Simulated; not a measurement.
## BSiH₅ClF: molecular dynamics (part 1 of 3)

System: BSiH₅ClF.
Method: RHF/def2-SVP.

It belongs to a series of runs on one base structure; here: dynamics from the highest image of the converged band. Figures and captions count atoms from 1; the log counts them from 0 in places.

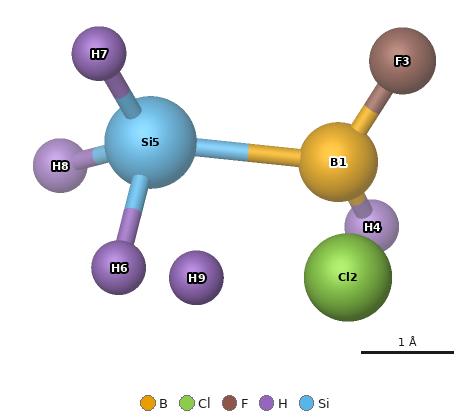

*The starting structure (ball-and-stick view, seen at a tilt; atoms are numbered from 1 in the order of the input).*

Bond lengths as drawn: B–F 1.34 Å, B–H 1.20 Å, B–Si 2.08 Å and H–Si 1.48 to 1.67 Å.

Input
```yaml
crystal:
  periodic: [false, false, false]
  atoms:
    - { symbol: B, position_ang: [-0.032869, 0.202311, -0.034161] }
    - { symbol: Cl, position_ang: [0.680596, -0.331475, 1.909854] }
    - { symbol: F, position_ang: [0.890013, -0.187487, -0.930018] }
    - { symbol: H, position_ang: [-1.118927, -0.302912, -0.080564] }
    - { symbol: Si, position_ang: [-0.003169, 2.231035, 0.419769] }
    - { symbol: H, position_ang: [-0.093489, 2.149911, 2.085207] }
    - { symbol: H, position_ang: [1.2607, 2.994688, 0.344276] }
    - { symbol: H, position_ang: [-1.139471, 3.166797, 0.25826] }
    - { symbol: H, position_ang: [0.199116, 1.283931, 2.134079] }
basis:
  gaussian: { orbitals: def2-SVP }
hamiltonian:
  xc: hf
md:
  timestep: 0.5
  n_steps: 200
  ensemble: nve
  temperature: 100.0
  initial_velocities: maxwell_boltzmann
  seed: 7454
```

Hardware: 1 thread of Arm Neoverse V1, 24 GiB of memory available, shared host.

Run as:
```bash
dft run input.yaml --threads 1 --pin off --max-ram 2048MiB --backend cpu --events-out ev --progress --plain --runs-dir out
```

What the program printed
```
Engine: dft, aarch64-unknown-linux-gnu
Functional definition: HF
  exchange = exact_x
  correlation = 0
925 factors; integrals over basis functions are off by at most 3.7e-4 eV
mean field evaluation 1: about -23810.3770 eV, gradient 2.7e1 eV
mean field evaluation 2: about -23810.4710 eV, gradient 2.7e1 eV
mean field evaluation 4: about -23812.5769 eV, gradient 2.9e0 eV
mean field evaluation 8: about -23812.6146 eV, gradient 1.4e-1 eV
mean field -23812.61467109 eV, -875.0974483925 hartree, gradient 6.5e-5 eV, S^2 0.000000; 0 other end points of the search recorded, 0 dependent functions left out
the calculation of the forces begins
reference -23812.61467109 eV, -875.0974483925 hartree; 25, 25 occupied and 64, 64 virtual orbitals, 925 factors
md step     0: t =     0.00 fs  T =   100.0 K  F+E_penalty+E_count = -23812.61467109 eV  E_kin = 0.090482 eV  conserved = -23812.52418909 eV  (36 SCF iters)
these checks for a lower state are left out or cut short: starts, cluster_reference, orbital_swaps, neighbouring_geometries, increment
925 factors; integrals over basis functions are off by at most 3.7e-4 eV
mean field evaluation 16: about -23812.6133 eV, gradient 7.0e-4 eV
mean field -23812.61335700 eV, -875.0974001008 hartree, gradient 8.2e-5 eV, S^2 0.000000; 0 other end points of the search recorded, 0 dependent functions left out
the calculation of the forces begins
reference -23812.61335700 eV, -875.0974001008 hartree; 25, 25 occupied and 64, 64 virtual orbitals, 925 factors
md step     1: t =     0.50 fs  T =    98.6 K  F+E_penalty+E_count = -23812.61335700 eV  E_kin = 0.089180 eV  conserved = -23812.52417706 eV  (35 SCF iters)
[... from here on the SCF iterations and repeated set-up lines of each step are left out, up to the last step ...]
md step     2: t =     1.00 fs  T =    94.5 K  F+E_penalty+E_count = -23812.60961721 eV  E_kin = 0.085485 eV  conserved = -23812.52413183 eV  (34 SCF iters)
md step     3: t =     1.50 fs  T =    88.5 K  F+E_penalty+E_count = -23812.60418317 eV  E_kin = 0.080121 eV  conserved = -23812.52406242 eV  (34 SCF iters)
md step     4: t =     2.00 fs  T =    82.0 K  F+E_penalty+E_count = -23812.59815924 eV  E_kin = 0.074174 eV  conserved = -23812.52398555 eV  (35 SCF iters)
md step     5: t =     2.50 fs  T =    76.1 K  F+E_penalty+E_count = -23812.59275997 eV  E_kin = 0.068839 eV  conserved = -23812.52392107 eV  (35 SCF iters)
md step     6: t =     3.00 fs  T =    72.0 K  F+E_penalty+E_count = -23812.58900098 eV  E_kin = 0.065115 eV  conserved = -23812.52388555 eV  (36 SCF iters)
md step     7: t =     3.50 fs  T =    70.2 K  F+E_penalty+E_count = -23812.58744361 eV  E_kin = 0.063557 eV  conserved = -23812.52388624 eV  (36 SCF iters)
md step     8: t =     4.00 fs  T =    70.9 K  F+E_penalty+E_count = -23812.58808177 eV  E_kin = 0.064163 eV  conserved = -23812.52391902 eV  (35 SCF iters)
md step     9: t =     4.50 fs  T =    73.4 K  F+E_penalty+E_count = -23812.59040450 eV  E_kin = 0.066434 eV  conserved = -23812.52397076 eV  (34 SCF iters)
md step    10: t =     5.00 fs  T =    76.9 K  F+E_penalty+E_count = -23812.59359803 eV  E_kin = 0.069573 eV  conserved = -23812.52402468 eV  (35 SCF iters)
md step    11: t =     5.50 fs  T =    80.4 K  F+E_penalty+E_count = -23812.59680488 eV  E_kin = 0.072738 eV  conserved = -23812.52406692 eV  (35 SCF iters)
md step    12: t =     6.00 fs  T =    83.2 K  F+E_penalty+E_count = -23812.59934927 eV  E_kin = 0.075260 eV  conserved = -23812.52408878 eV  (34 SCF iters)
md step    13: t =     6.50 fs  T =    84.9 K  F+E_penalty+E_count = -23812.60087776 eV  E_kin = 0.076790 eV  conserved = -23812.52408801 eV  (35 SCF iters)
md step    14: t =     7.00 fs  T =    85.5 K  F+E_penalty+E_count = -23812.60140101 eV  E_kin = 0.077334 eV  conserved = -23812.52406710 eV  (34 SCF iters)
md step    15: t =     7.50 fs  T =    85.4 K  F+E_penalty+E_count = -23812.60125867 eV  E_kin = 0.077227 eV  conserved = -23812.52403146 eV  (35 SCF iters)
md step    16: t =     8.00 fs  T =    85.2 K  F+E_penalty+E_count = -23812.60103471 eV  E_kin = 0.077047 eV  conserved = -23812.52398750 eV  (35 SCF iters)
md step    17: t =     8.50 fs  T =    85.7 K  F+E_penalty+E_count = -23812.60144622 eV  E_kin = 0.077503 eV  conserved = -23812.52394337 eV  (35 SCF iters)
md step    18: t =     9.00 fs  T =    87.6 K  F+E_penalty+E_count = -23812.60320947 eV  E_kin = 0.079301 eV  conserved = -23812.52390816 eV  (35 SCF iters)
md step    19: t =     9.50 fs  T =    91.7 K  F+E_penalty+E_count = -23812.60689141 eV  E_kin = 0.083000 eV  conserved = -23812.52389109 eV  (35 SCF iters)
md step    20: t =    10.00 fs  T =    98.2 K  F+E_penalty+E_count = -23812.61276367 eV  E_kin = 0.088865 eV  conserved = -23812.52389903 eV  (37 SCF iters)
md step    21: t =    10.50 fs  T =   106.9 K  F+E_penalty+E_count = -23812.62069872 eV  E_kin = 0.096766 eV  conserved = -23812.52393313 eV  (35 SCF iters)
md step    22: t =    11.00 fs  T =   117.3 K  F+E_penalty+E_count = -23812.63015806 eV  E_kin = 0.106172 eV  conserved = -23812.52398646 eV  (35 SCF iters)
md step    23: t =    11.50 fs  T =   128.5 K  F+E_penalty+E_count = -23812.64030592 eV  E_kin = 0.116262 eV  conserved = -23812.52404441 eV  (35 SCF iters)
md step    24: t =    12.00 fs  T =   139.4 K  F+E_penalty+E_count = -23812.65023889 eV  E_kin = 0.126150 eV  conserved = -23812.52408905 eV  (34 SCF iters)
md step    25: t =    12.50 fs  T =   149.4 K  F+E_penalty+E_count = -23812.65926965 eV  E_kin = 0.135165 eV  conserved = -23812.52410423 eV  (35 SCF iters)
md step    26: t =    13.00 fs  T =   158.1 K  F+E_penalty+E_count = -23812.66717584 eV  E_kin = 0.143094 eV  conserved = -23812.52408183 eV  (35 SCF iters)
md step    27: t =    13.50 fs  T =   166.1 K  F+E_penalty+E_count = -23812.67432333 eV  E_kin = 0.150298 eV  conserved = -23812.52402541 eV  (35 SCF iters)
md step    28: t =    14.00 fs  T =   174.2 K  F+E_penalty+E_count = -23812.68160789 eV  E_kin = 0.157658 eV  conserved = -23812.52395038 eV  (35 SCF iters)
md step    29: t =    14.50 fs  T =   183.8 K  F+E_penalty+E_count = -23812.69021203 eV  E_kin = 0.166332 eV  conserved = -23812.52388031 eV  (35 SCF iters)
md step    30: t =    15.00 fs  T =   196.1 K  F+E_penalty+E_count = -23812.70123444 eV  E_kin = 0.177393 eV  conserved = -23812.52384153 eV  (35 SCF iters)
md step    31: t =    15.50 fs  T =   211.6 K  F+E_penalty+E_count = -23812.71529473 eV  E_kin = 0.191442 eV  conserved = -23812.52385233 eV  (35 SCF iters)
md step    32: t =    16.00 fs  T =   230.3 K  F+E_penalty+E_count = -23812.73225398 eV  E_kin = 0.208338 eV  conserved = -23812.52391646 eV  (35 SCF iters)
md step    33: t =    16.50 fs  T =   251.0 K  F+E_penalty+E_count = -23812.75116548 eV  E_kin = 0.227147 eV  conserved = -23812.52401879 eV  (35 SCF iters)
md step    34: t =    17.00 fs  T =   272.3 K  F+E_penalty+E_count = -23812.77051815 eV  E_kin = 0.246391 eV  conserved = -23812.52412703 eV  (35 SCF iters)
md step    35: t =    17.50 fs  T =   292.4 K  F+E_penalty+E_count = -23812.78873625 eV  E_kin = 0.264534 eV  conserved = -23812.52420197 eV  (35 SCF iters)
md step    36: t =    18.00 fs  T =   310.1 K  F+E_penalty+E_count = -23812.80477175 eV  E_kin = 0.280557 eV  conserved = -23812.52421497 eV  (35 SCF iters)
md step    37: t =    18.50 fs  T =   325.3 K  F+E_penalty+E_count = -23812.81851500 eV  E_kin = 0.294347 eV  conserved = -23812.52416797 eV  (35 SCF iters)
md step    38: t =    19.00 fs  T =   338.9 K  F+E_penalty+E_count = -23812.83074170 eV  E_kin = 0.306643 eV  conserved = -23812.52409822 eV  (35 SCF iters)
md step    39: t =    19.50 fs  T =   352.0 K  F+E_penalty+E_count = -23812.84253782 eV  E_kin = 0.318480 eV  conserved = -23812.52405768 eV  (35 SCF iters)
md step    40: t =    20.00 fs  T =   365.2 K  F+E_penalty+E_count = -23812.85452641 eV  E_kin = 0.330452 eV  conserved = -23812.52407490 eV  (35 SCF iters)
md step    41: t =    20.50 fs  T =   378.3 K  F+E_penalty+E_count = -23812.86645243 eV  E_kin = 0.342320 eV  conserved = -23812.52413249 eV  (35 SCF iters)
md step    42: t =    21.00 fs  T =   390.4 K  F+E_penalty+E_count = -23812.87744338 eV  E_kin = 0.353259 eV  conserved = -23812.52418429 eV  (37 SCF iters)
md step    43: t =    21.50 fs  T =   400.6 K  F+E_penalty+E_count = -23812.88670733 eV  E_kin = 0.362515 eV  conserved = -23812.52419195 eV  (35 SCF iters)
md step    44: t =    22.00 fs  T =   408.9 K  F+E_penalty+E_count = -23812.89411430 eV  E_kin = 0.369963 eV  conserved = -23812.52415146 eV  (35 SCF iters)
md step    45: t =    22.50 fs  T =   415.7 K  F+E_penalty+E_count = -23812.90026762 eV  E_kin = 0.376177 eV  conserved = -23812.52409082 eV  (35 SCF iters)
md step    46: t =    23.00 fs  T =   422.2 K  F+E_penalty+E_count = -23812.90608351 eV  E_kin = 0.382034 eV  conserved = -23812.52404956 eV  (35 SCF iters)
md step    47: t =    23.50 fs  T =   428.9 K  F+E_penalty+E_count = -23812.91217825 eV  E_kin = 0.388120 eV  conserved = -23812.52405870 eV  (35 SCF iters)
md step    48: t =    24.00 fs  T =   435.7 K  F+E_penalty+E_count = -23812.91839479 eV  E_kin = 0.394271 eV  conserved = -23812.52412415 eV  (35 SCF iters)
md step    49: t =    24.50 fs  T =   441.5 K  F+E_penalty+E_count = -23812.92371388 eV  E_kin = 0.399492 eV  conserved = -23812.52422235 eV  (35 SCF iters)
md step    50: t =    25.00 fs  T =   444.7 K  F+E_penalty+E_count = -23812.92664041 eV  E_kin = 0.402337 eV  conserved = -23812.52430309 eV  (35 SCF iters)
md step    51: t =    25.50 fs  T =   443.9 K  F+E_penalty+E_count = -23812.92598864 eV  E_kin = 0.401678 eV  conserved = -23812.52431015 eV  (35 SCF iters)
md step    52: t =    26.00 fs  T =   439.3 K  F+E_penalty+E_count = -23812.92173753 eV  E_kin = 0.397522 eV  conserved = -23812.52421510 eV  (35 SCF iters)
md step    53: t =    26.50 fs  T =   432.5 K  F+E_penalty+E_count = -23812.91541770 eV  E_kin = 0.391365 eV  conserved = -23812.52405300 eV  (35 SCF iters)
md step    54: t =    27.00 fs  T =   426.2 K  F+E_penalty+E_count = -23812.90954742 eV  E_kin = 0.385633 eV  conserved = -23812.52391416 eV  (35 SCF iters)
md step    55: t =    27.50 fs  T =   422.6 K  F+E_penalty+E_count = -23812.90625068 eV  E_kin = 0.382366 eV  conserved = -23812.52388495 eV  (35 SCF iters)
md step    56: t =    28.00 fs  T =   422.2 K  F+E_penalty+E_count = -23812.90597031 eV  E_kin = 0.381993 eV  conserved = -23812.52397683 eV  (35 SCF iters)
md step    57: t =    28.50 fs  T =   423.5 K  F+E_penalty+E_count = -23812.90730748 eV  E_kin = 0.383190 eV  conserved = -23812.52411745 eV  (35 SCF iters)
md step    58: t =    29.00 fs  T =   424.3 K  F+E_penalty+E_count = -23812.90810134 eV  E_kin = 0.383886 eV  conserved = -23812.52421518 eV  (35 SCF iters)
md step    59: t =    29.50 fs  T =   422.8 K  F+E_penalty+E_count = -23812.90682441 eV  E_kin = 0.382601 eV  conserved = -23812.52422379 eV  (35 SCF iters)
md step    60: t =    30.00 fs  T =   419.0 K  F+E_penalty+E_count = -23812.90330472 eV  E_kin = 0.379144 eV  conserved = -23812.52416028 eV  (35 SCF iters)
md step    61: t =    30.50 fs  T =   413.8 K  F+E_penalty+E_count = -23812.89849466 eV  E_kin = 0.374418 eV  conserved = -23812.52407644 eV  (35 SCF iters)
md step    62: t =    31.00 fs  T =   408.5 K  F+E_penalty+E_count = -23812.89367605 eV  E_kin = 0.369653 eV  conserved = -23812.52402353 eV  (35 SCF iters)
md step    63: t =    31.50 fs  T =   404.1 K  F+E_penalty+E_count = -23812.88965253 eV  E_kin = 0.365624 eV  conserved = -23812.52402807 eV  (35 SCF iters)
md step    64: t =    32.00 fs  T =   400.4 K  F+E_penalty+E_count = -23812.88632986 eV  E_kin = 0.362249 eV  conserved = -23812.52408088 eV  (57 SCF iters)
md step    65: t =    32.50 fs  T =   396.5 K  F+E_penalty+E_count = -23812.88286501 eV  E_kin = 0.358725 eV  conserved = -23812.52413961 eV  (35 SCF iters)
md step    66: t =    33.00 fs  T =   391.4 K  F+E_penalty+E_count = -23812.87833333 eV  E_kin = 0.354185 eV  conserved = -23812.52414786 eV  (35 SCF iters)
md step    67: t =    33.50 fs  T =   385.2 K  F+E_penalty+E_count = -23812.87258639 eV  E_kin = 0.348511 eV  conserved = -23812.52407507 eV  (35 SCF iters)
md step    68: t =    34.00 fs  T =   378.8 K  F+E_penalty+E_count = -23812.86670034 eV  E_kin = 0.342749 eV  conserved = -23812.52395172 eV  (35 SCF iters)
md step    69: t =    34.50 fs  T =   374.2 K  F+E_penalty+E_count = -23812.86249650 eV  E_kin = 0.338622 eV  conserved = -23812.52387405 eV  (35 SCF iters)
md step    70: t =    35.00 fs  T =   372.8 K  F+E_penalty+E_count = -23812.86119906 eV  E_kin = 0.337296 eV  conserved = -23812.52390288 eV  (35 SCF iters)
md step    71: t =    35.50 fs  T =   373.9 K  F+E_penalty+E_count = -23812.86235244 eV  E_kin = 0.338312 eV  conserved = -23812.52404076 eV  (35 SCF iters)
md step    72: t =    36.00 fs  T =   375.4 K  F+E_penalty+E_count = -23812.86388618 eV  E_kin = 0.339687 eV  conserved = -23812.52419888 eV  (35 SCF iters)
md step    73: t =    36.50 fs  T =   374.8 K  F+E_penalty+E_count = -23812.86343838 eV  E_kin = 0.339157 eV  conserved = -23812.52428119 eV  (35 SCF iters)
md step    74: t =    37.00 fs  T =   370.8 K  F+E_penalty+E_count = -23812.85979783 eV  E_kin = 0.335545 eV  conserved = -23812.52425313 eV  (35 SCF iters)
md step    75: t =    37.50 fs  T =   363.9 K  F+E_penalty+E_count = -23812.85344945 eV  E_kin = 0.329302 eV  conserved = -23812.52414728 eV  (36 SCF iters)
md step    76: t =    38.00 fs  T =   355.9 K  F+E_penalty+E_count = -23812.84608119 eV  E_kin = 0.322052 eV  conserved = -23812.52402921 eV  (36 SCF iters)
md step    77: t =    38.50 fs  T =   348.8 K  F+E_penalty+E_count = -23812.83956995 eV  E_kin = 0.315613 eV  conserved = -23812.52395672 eV  (35 SCF iters)
md step    78: t =    39.00 fs  T =   343.8 K  F+E_penalty+E_count = -23812.83506566 eV  E_kin = 0.311109 eV  conserved = -23812.52395639 eV  (35 SCF iters)
md step    79: t =    39.50 fs  T =   341.0 K  F+E_penalty+E_count = -23812.83256525 eV  E_kin = 0.308549 eV  conserved = -23812.52401589 eV  (35 SCF iters)
md step    80: t =    40.00 fs  T =   339.3 K  F+E_penalty+E_count = -23812.83112067 eV  E_kin = 0.307033 eV  conserved = -23812.52408798 eV  (35 SCF iters)
md step    81: t =    40.50 fs  T =   337.6 K  F+E_penalty+E_count = -23812.82959096 eV  E_kin = 0.305477 eV  conserved = -23812.52411362 eV  (35 SCF iters)
md step    82: t =    41.00 fs  T =   335.4 K  F+E_penalty+E_count = -23812.82754590 eV  E_kin = 0.303480 eV  conserved = -23812.52406589 eV  (37 SCF iters)
md step    83: t =    41.50 fs  T =   333.4 K  F+E_penalty+E_count = -23812.82566148 eV  E_kin = 0.301679 eV  conserved = -23812.52398279 eV  (37 SCF iters)
md step    84: t =    42.00 fs  T =   332.9 K  F+E_penalty+E_count = -23812.82512453 eV  E_kin = 0.301174 eV  conserved = -23812.52395018 eV  (37 SCF iters)
md step    85: t =    42.50 fs  T =   334.1 K  F+E_penalty+E_count = -23812.82636041 eV  E_kin = 0.302337 eV  conserved = -23812.52402314 eV  (36 SCF iters)
md step    86: t =    43.00 fs  T =   336.1 K  F+E_penalty+E_count = -23812.82823554 eV  E_kin = 0.304072 eV  conserved = -23812.52416367 eV  (36 SCF iters)
md step    87: t =    43.50 fs  T =   336.4 K  F+E_penalty+E_count = -23812.82862309 eV  E_kin = 0.304353 eV  conserved = -23812.52426979 eV  (36 SCF iters)
md step    88: t =    44.00 fs  T =   333.4 K  F+E_penalty+E_count = -23812.82591353 eV  E_kin = 0.301649 eV  conserved = -23812.52426458 eV  (36 SCF iters)
md step    89: t =    44.50 fs  T =   327.2 K  F+E_penalty+E_count = -23812.82018212 eV  E_kin = 0.296031 eV  conserved = -23812.52415082 eV  (36 SCF iters)
md step    90: t =    45.00 fs  T =   319.6 K  F+E_penalty+E_count = -23812.81317919 eV  E_kin = 0.289185 eV  conserved = -23812.52399403 eV  (36 SCF iters)
```

Timing: the run behind this (9 atoms in its input) needed 5 min of wall time on one thread of Arm Neoverse V1. The machine was shared with other jobs. The program was a development build.
